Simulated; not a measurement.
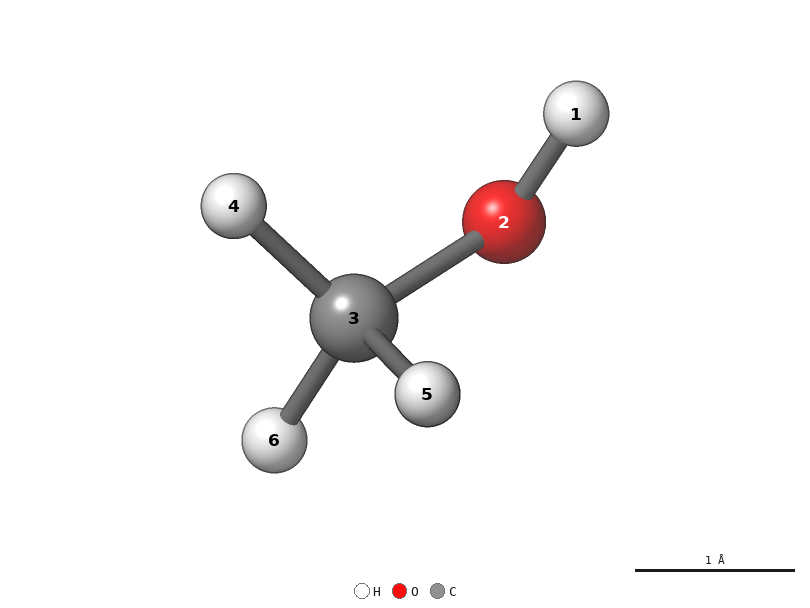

The view is orthographic, and the bar gives the scale. Computed geometry: PBE0-D4/def2-TZVP optimisation.

Write Cartesian coordinates in Å in the frame of the picture: x to the right, y up, z towards the viewer, origin at the mean of the atomic positions.

```xyz
6
CH4O
H    1.14   1.07  -0.26
O    0.69   0.38  -0.75
C   -0.26  -0.23   0.09
H   -1.02   0.48   0.45
H    0.21  -0.71   0.96
H   -0.76  -1.00  -0.49
```

Cost: the PBE0-D4/def2-TZVP relaxation behind this (6 atoms in its input) needed 1.3 s of wall time on 8 threads of Arm Neoverse V2. The host was shared, so the time is rough. The program was a development build.
